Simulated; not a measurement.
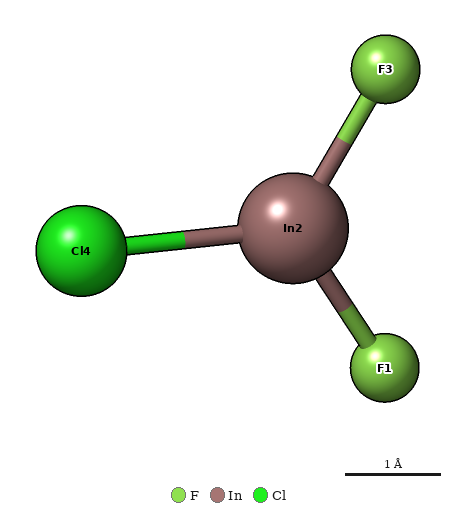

This is the input geometry for a relaxation of InClF2. The picture is a ball-and-stick view, seen at a tilt.

The start comes from PBE-D4/def2-SVP.

Method: RKS PBE0-D4/def2-TZVP.

Input
```yaml
crystal:
  periodic: [false, false, false]
  atoms:
    - {symbol: F, position_ang: [0.585828, 0.654485, 1.790632]}
    - {symbol: In, position_ang: [0.061781, -0.052700, 0.038918]}
    - {symbol: F, position_ang: [0.838637, -1.764313, -0.519374]}
    - {symbol: Cl, position_ang: [-1.430745, 1.102228, -1.330476]}
basis:
  gaussian: {orbitals: def2-TZVP}
hamiltonian: {xc: pbe0, dispersion: d4}
relax: {f_tol: 0.005, max_steps: 150}
```

Predict the outcome.

The energy falls by 5.62 kJ/mol in 3 geometry steps. Largest force component: 0.77 eV/Å at the start, 0.0041 eV/Å at the end. The largest moves after the best rigid fit, 0.058 Å, are those of F1 and F3. Largest moves by element: F 0.058 Å, Cl 0.031 Å, In 0.024 Å. Near-neighbour distances that change, for instance: In2–Cl4 2.332 → 2.277 Å, F1–In2 1.960 → 1.923 Å. Bond angles that change, for instance: F1–In2–F3 117.6° → 114.8°.

History of the run:

| step | E − E(0), kJ/mol | largest force component, eV/Å |
| --- | --- | --- |
| 0 | 0.00 | 0.7692 |
| 1 | -5.44 | 0.1148 |
| 2 | -5.61 | 0.0140 |
| 3 | -5.62 | 0.0041 |

Final geometry:

```xyz
4

F     0.5882    0.6146    1.7496
In    0.0467   -0.0405    0.0251
F     0.8315   -1.7207   -0.4822
Cl   -1.4109    1.0863   -1.3128
```

After the run, drawn alike:

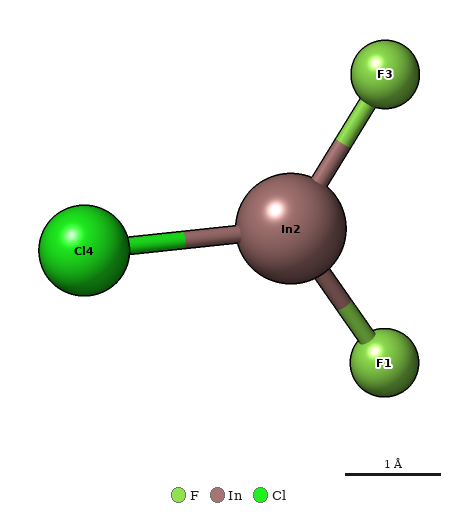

Timing: the PBE0-D4/def2-TZVP relaxation behind this (4 atoms in its input) took 12 s on 2 threads (processor not recorded). The program was a development build.
